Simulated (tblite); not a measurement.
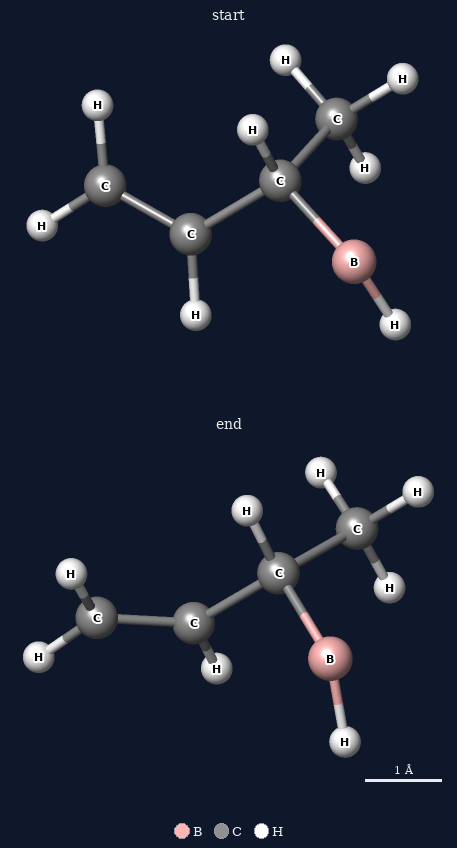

The structure of C4H8B (multiplicity 2) before (top) and after (bottom) a relaxation, at one scale.

The picture is a ball-and-stick view, seen at a tilt.

Theory: GFN2-xTB geometry optimisation, gas phase in tblite 0.8.0. 

Question: What changed between the two?

Answer: The largest move after the best rigid fit is that of an H atom, 1.29 Å. By element the largest moves are H 1.29 Å, C 0.47 Å, B 0.35 Å. Near-neighbour distances that change, for instance: C–H 1.124 → 1.088 Å, B–C 1.594 → 1.567 Å, B–H 1.182 → 1.164 Å, C–H 1.099 → 1.082 Å. Among the angles between lasting bonds that change: B–C–H 107.6° → 114.6°, C–B–H 121.3° → 126.6°, C–C–H 120.0° → 115.2°. Among other motions, groups turn about C–C by about 60°, B–C by about 25°. The energy falls by 0.243 eV in 73 geometry steps.

Time and hardware: the GFN2-xTB geometry optimisation behind this (13 atoms in its input) took 0.28 s (wall time) on one thread of Arm Neoverse V1, with a peak memory of 0.18 GiB. The host was shared with other jobs, which can slow a run.
